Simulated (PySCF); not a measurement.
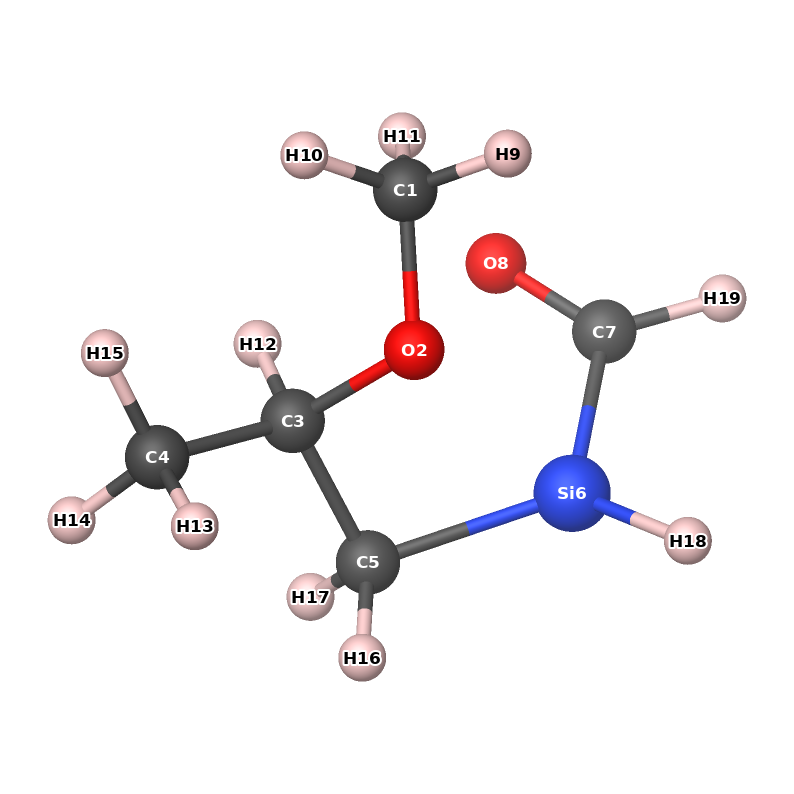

State: neutral, doublet. The geometry was computed by an optimisation with GFN2-xTB. No frequency run is at hand to confirm it as a minimum. Level of theory: UKS B3LYP, pcH-1 on C H O Si, non-relativistic (PySCF 2.14.0). Fermi-contact and spin-dipolar terms alone, no spin-orbit part.

Question. Which nucleus has the largest dipolar (anisotropic) hyperfine coupling?

Answer. 29Si at Si6: principal values −141.3, 70.3, 71.0 MHz.

List the isotropic and dipolar parts for the nuclei with the largest dipolar parts, one of each equivalent set.

```json
{"atom": "Si6", "isotope": "29Si", "a_iso (MHz)": "−115.0", "dipolar part (MHz)": "−141.3, 70.3, 71.0"}
{"atom": "O8", "isotope": "17O", "a_iso (MHz)": "−17.7", "dipolar part (MHz)": "−79.3, 37.1, 42.2"}
{"atom": "C7", "isotope": "13C", "a_iso (MHz)": "−7.3", "dipolar part (MHz)": "−11.1, −2.5, 13.5"}
{"atom": "O2", "isotope": "17O", "a_iso (MHz)": "−51.5", "dipolar part (MHz)": "−12.0, 5.9, 6.1"}
{"atom": "H18", "isotope": "1H", "a_iso (MHz)": "−22.5", "dipolar part (MHz)": "−9.5, 2.1, 7.5"}
{"atom": "H19", "isotope": "1H", "a_iso (MHz)": "−9.8", "dipolar part (MHz)": "−3.4, −2.1, 5.5"}
{"atom": "H17", "isotope": "1H", "a_iso (MHz)": "8.1", "dipolar part (MHz)": "−2.8, −2.2, 5.1"}
{"atom": "H16", "isotope": "1H", "a_iso (MHz)": "−1.0", "dipolar part (MHz)": "−2.7, −1.6, 4.2"}
```

The geometry is semi-empirical. Around Si such bond lengths and angles can be off by a tenth of an ångström or more and by several degrees, and values that hang on the shape move with them.

The PySCF run behind this (19 atoms in its input) needed 2.5 min of wall time on one thread of Arm Neoverse V2, with a peak memory of 1.1 GiB. The host was shared, so the time is rough.
